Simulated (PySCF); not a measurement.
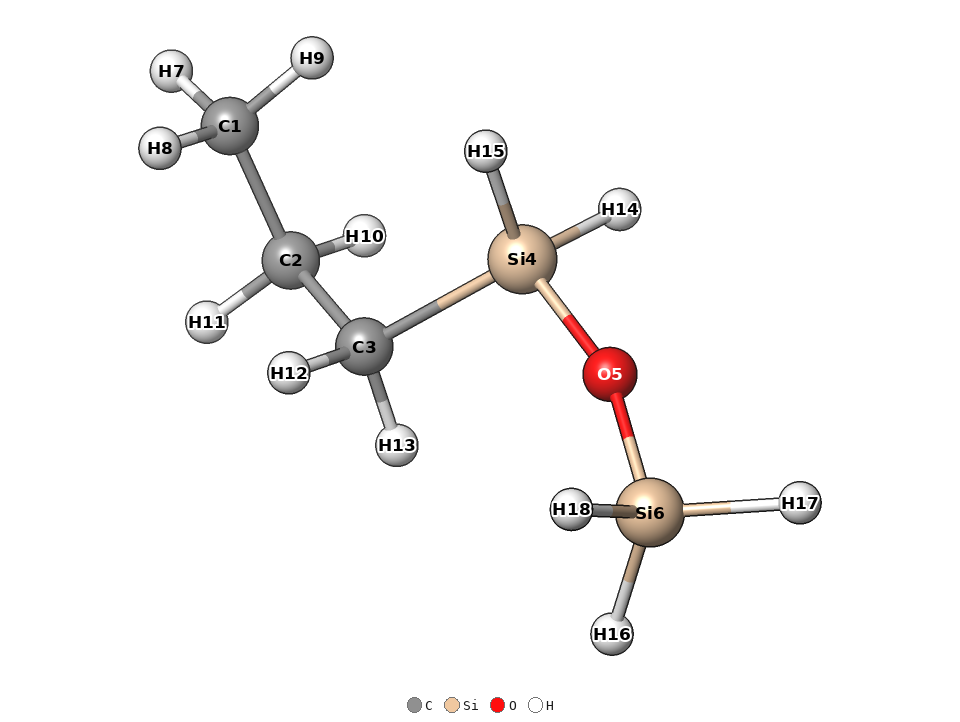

The atoms are numbered. Computed geometry: GFN2-xTB optimisation. No frequency run is at hand to confirm it as a minimum.

What are the angles C1–C2–H10, C1–C2–H11, C2–C1–H7, C2–C3–H12, C2–C3–H13, C3–C2–H10, C3–C2–H11, C3–Si4–O5, C3–Si4–H14, O5–Si4–H14, O5–Si6–H17, O5–Si6–H18?

```csv
angle,degrees
C1–C2–H10,109.3
C1–C2–H11,108.8
C2–C1–H7,110.7
C2–C3–H12,108.6
C2–C3–H13,108.5
C3–C2–H10,109.4
C3–C2–H11,109.3
C3–Si4–O5,109.0
C3–Si4–H14,111.6
O5–Si4–H14,104.6
O5–Si6–H17,104.9
O5–Si6–H18,107.7
```

The TDDFT CAM-B3LYP/def2-SVPD run behind this (18 atoms in its input) took 37 s on one thread (processor not recorded).
